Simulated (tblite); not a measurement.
# Run report: C5H11NO2Si2, frequency calculation

System: C5H11NO2Si2.
Method: GFN2-xTB harmonic vibrations, gas phase (tblite 0.8.0).

It belongs to a series of runs on one base structure; here: H on Si replaced by CH3.

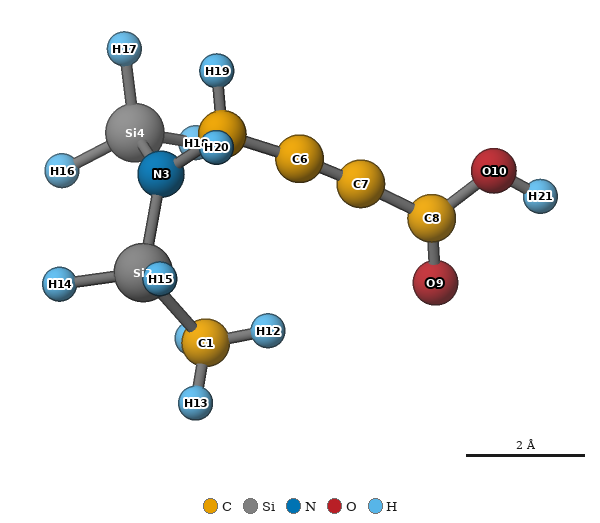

Fig. 1: The structure as given in the input (ball-and-stick view, seen on its broad side; atoms are numbered from 1 in the order of the input).

**Input**
```
{"job": {"kind": "ir", "xc": "GFN2-xTB", "basis": "xTB"}, "charge": 0, "multiplicity": 1}
C     -1.800625    -1.381937    -0.341270
Si    -1.959415     0.010805     0.932876
N     -0.764298     1.270844     0.714006
Si    -0.770595     2.355459    -0.641110
C      0.503103     1.110610     1.400812
C      1.333763     0.109454     0.768744
C      1.933476    -0.749300     0.173983
C      2.574562    -1.815523    -0.539594
O      1.984210    -2.659703    -1.164430
O      3.909998    -1.773680    -0.435875
H     -1.978763    -1.007259    -1.346096
H     -0.809725    -1.828614    -0.332378
H     -2.521505    -2.171520    -0.152157
H     -3.250906     0.692749     0.823505
H     -1.746263    -0.481063     2.300488
H     -2.173166     2.594361    -0.956658
H     -0.093205     3.570919    -0.175850
H     -0.049084     1.816136    -1.800121
H      1.041227     2.064382     1.415819
H      0.326293     0.801566     2.437820
H      4.301997    -2.511743    -0.928282
```

The first line tells a small driver script what to run in tblite; the rest is the geometry in Å.

Hardware: 1 CPU thread, shared host.

Command:
```bash
OMP_NUM_THREADS=1 python <driver script> task.json out
```

**The program's output**
```
mode    cm-1     km/mol
  1      15.8      2.08
  2      24.5      0.66
  3      44.7      1.37
  4      48.4      0.23
  5      97.2      0.18
  6     109.8      2.01
  7     126.6      1.15
  8     138.3      1.05
  9     151.9      0.27
 10     231.6      0.12
 11     261.2     15.06
 12     277.6      0.41
 13     341.5      0.71
 14     420.0     18.31
 15     463.9     38.32
 16     505.0     11.12
 17     555.6      3.05
 18     560.4     29.24
 19     584.2     87.20
 20     597.6     73.32
 21     599.9     23.75
 22     645.3     57.62
 23     701.5    121.75
 24     704.2    105.85
 25     737.6     63.14
 26     751.9     53.31
 27     760.3     62.31
 28     776.3    349.71
 29     792.8    137.43
 30     812.2    445.89
 31     823.1    171.19
 32     845.4    182.16
 33     887.4    191.18
 34    1017.9    165.18
 35    1068.4    225.00
 36    1128.6     48.07
 37    1140.0    292.52
 38    1212.6     52.24
 39    1272.8    212.82
 40    1295.6     62.02
 41    1372.0     17.00
 42    1431.9      9.36
 43    1479.4      0.81
 44    1480.1      0.58
 45    1754.5    457.92
 46    2203.1    239.73
 47    2206.3    483.99
 48    2224.1    192.79
 49    2244.3    246.61
 50    2305.2    388.40
 51    2338.0    236.51
 52    2899.7     20.86
 53    2922.0     32.65
 54    3029.5     26.63
 55    3037.0      9.69
 56    3045.5     28.00
 57    3451.7     42.47
```

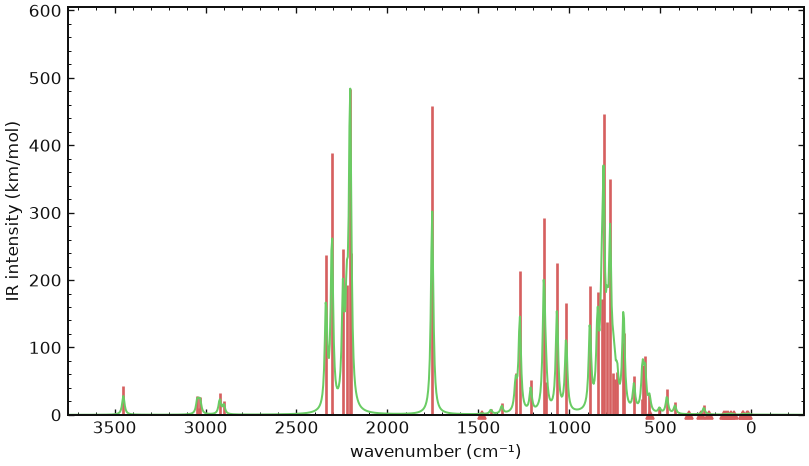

Fig. 2: Harmonic infrared spectrum, unscaled: sticks (degenerate modes added up, dark ones marked on the axis) with a Lorentzian envelope of 16 cm⁻¹ full width, scaled to the tallest stick. 57 modes from 16 to 3452 cm⁻¹, none imaginary. The strongest line is at 2206 cm⁻¹ (484 km/mol).

**Summary**

| quantity | value |
| --- | --- |
| outcome | converged |
| total energy | −838.5522 eV |
| zero-point energy | 89.9960 kcal/mol |
| wall time | 2 s |
| peak memory | 0.18 GiB |

Hardware used: one thread of Arm Neoverse N1. The machine was shared with other jobs.
